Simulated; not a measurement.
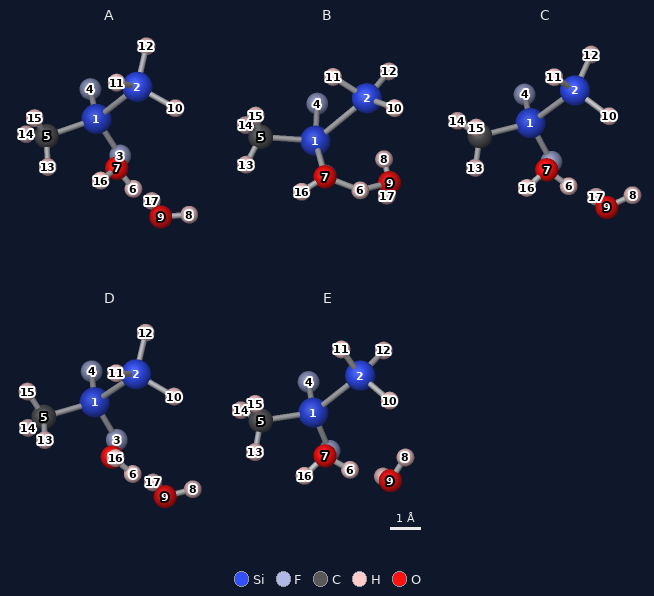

5 geometries from one relaxation of CH10F2O2Si2 (started from a transition state, displaced along its imaginary mode), in shuffled order. A ball-and-stick model, seen face on.

All numbers below come from RKS PBE0-D4/def2-TZVP. Settings: force threshold 0.005 eV/Å; at most 200 steps.

Put them in the order of the run, from the start to the converged end.

Answer. B, E, C, A, D. They are steps 0, 6, 13, 34, 57, at +64.3 kcal/mol, +6.91 kcal/mol, +1.17 kcal/mol, +0.62 kcal/mol relative to the last. The energy falls by 64.3 kcal/mol in 53 accepted moves (57 points after the start). Largest force component: 11 eV/Å at the start, 0.0031 eV/Å at the end. The line search rejected the trial steps at points 23, 28, 33, 43 of the run, counted from 0. The largest move after the best rigid fit is that of H8, 1.84 Å. By element the largest moves are H 1.84 Å, O 1.11 Å, Si 0.86 Å, F 0.83 Å, C 0.34 Å. Near-neighbour distances that change, for instance: Si1–O7 1.856 → 2.993 Å, H6–O9 1.154 → 1.820 Å, H6–O7 1.313 → 0.976 Å, H8–O9 0.814 → 0.960 Å. Bonds break, among them: H6–O9 (1.15 → 1.82 Å), Si1–O7 (1.86 → 2.99 Å). Bond angles that change, for instance: Si2–Si1–F4 78.3° → 107.6°, Si1–Si2–H11 84.8° → 111.2°, Si1–Si2–H10 128.2° → 110.9°. The run took about 250 s of wall time on a shared GPU.

Hardware used: one NVIDIA H100 GPU, with 4 threads of AMD EPYC 7R13. The host and GPU were shared with other jobs. The program was a development build.
